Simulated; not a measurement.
**C₆H₁₀BFO₂ (SMILES CC1=CC(C)=[O+][B-](C)(F)O1): density, localisation and related maps**

| atom | x (Å) | y (Å) | z (Å) |
| --- | --- | --- | --- |
| C | 1.4027 | -2.1236 | -1.2579 |
| C | 0.6678 | -0.9745 | -0.6677 |
| C | -0.6823 | -0.7537 | -0.9086 |
| C | -1.3312 | 0.2394 | -0.1858 |
| C | -2.8040 | 0.4307 | -0.2436 |
| O | -0.7034 | 1.0257 | 0.6005 |
| B | 0.8216 | 1.1397 | 0.5606 |
| C | 1.3904 | 1.5093 | 1.9895 |
| F | 1.1121 | 2.0238 | -0.4607 |
| O | 1.3507 | -0.2214 | 0.1052 |
| H | 2.1944 | -1.7400 | -1.9068 |
| H | 0.7481 | -2.7773 | -1.8310 |
| H | 1.8882 | -2.6904 | -0.4607 |
| H | -1.2387 | -1.4124 | -1.5573 |
| H | -3.2910 | -0.3241 | -0.8581 |
| H | -3.0149 | 1.4235 | -0.6495 |
| H | -3.2121 | 0.4051 | 0.7690 |
| H | 2.4810 | 1.5820 | 1.9622 |
| H | 1.1242 | 0.7692 | 2.7492 |
| H | 1.0047 | 2.4782 | 2.3179 |

Geometry: PBE0-D4/def2-TZVP.

Level of theory: RKS PBE0-D4/def2-TZVPP.

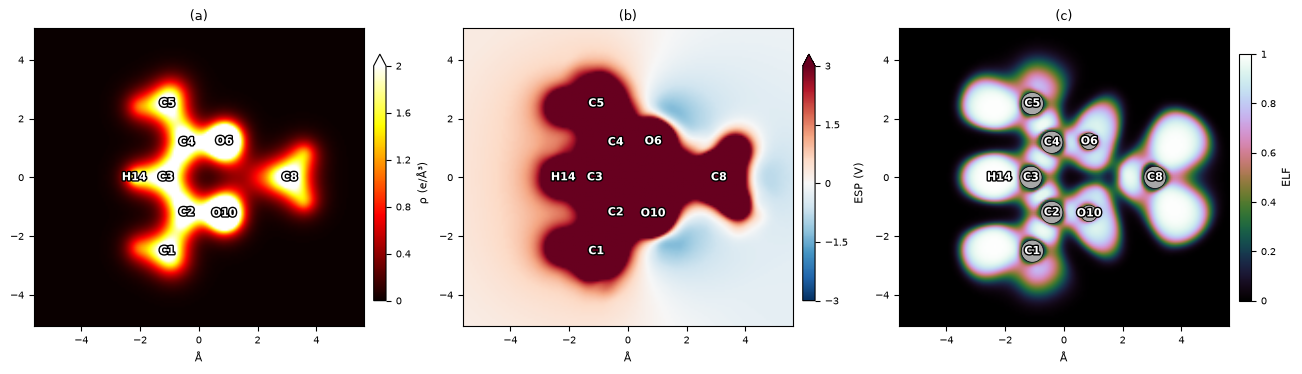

Figure 1. (a) electron density; (b) molecular electrostatic potential; (c) ELF on the plane of atoms C2, C3 and C4. Grey discs cover the atomic cores in the ELF map.

What does the map show?

Answer. The section cuts through C, O and H sites.
C–O (1.28 Å): the density is about 2.9 e/Å³ at the midpoint; the ELF peaks at about 0.85 between the atoms; a polar covalent bond.
C–C (1.39 Å): the density is about 2.2 e/Å³ at the midpoint; the ELF peaks at about 0.95 between the atoms (a covalent bond).
C–H (1.08 Å): ρ is about 2 e/Å³ halfway; the ELF climbs to about 1 towards the hydrogen, as it does in any bond to H; an ordinary covalent bond to hydrogen.
C–C (1.49 Å): the density is about 1.8 e/Å³ at the midpoint; the ELF peaks at about 0.95 between the atoms: a covalent bond.
The ELF also peaks beside O10 and O6, away from the bonds: lone-pair regions.
In this plane, outside the dense part of the molecule, the potential is most negative (−1.3 V) near O6 and O10.

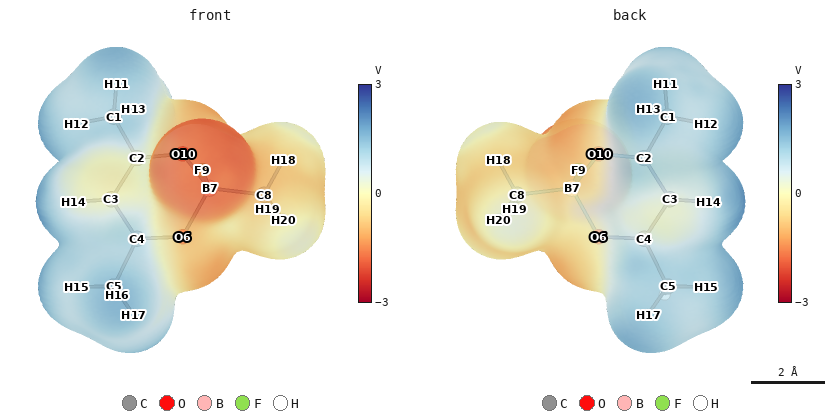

Figure 2. The molecular electrostatic potential painted on the density surface at 0.004 e/bohr³, seen from the front and from behind; the colour scale runs from red (negative) to blue (positive).

Describe the electrostatic potential map.

Answer. The most negative region (about −1.9 V) lies over F9, the most positive (about +2.0 V) over H14.

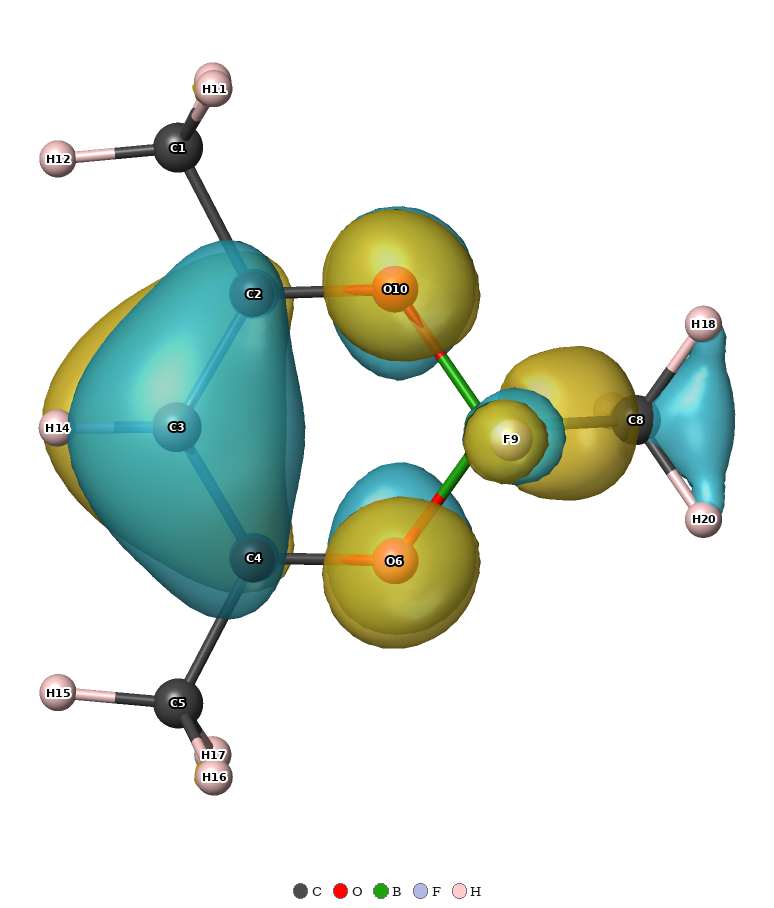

Figure 3. The HOMO at ±0.1 Å⁻³ᐟ² (yellow and cyan are the two phases), seen across its widest extent.

Describe this orbital and give its energy.

Answer. By Hirshfeld shares it lies mainly on C3 (about 35 %), O10 (about 15 %), O6 (about 15 %), C2 (about 10 %) and C4 (about 10 %). Its energy is −7.53 eV.

Timing: the PBE0-D4/def2-TZVPP single point behind this (20 atoms in its input) took 2.8 s of wall time on one NVIDIA H100 GPU, with 4 threads of AMD EPYC 7R13. Launch command: `dft run in.yaml --threads 4 --pin off --events-out ev --progress --plain --max-ram 66560MiB --backend cuda --devices 0, --max-vram 37GiB`. The host and GPU were shared, so the time is rough. The program was a development build.
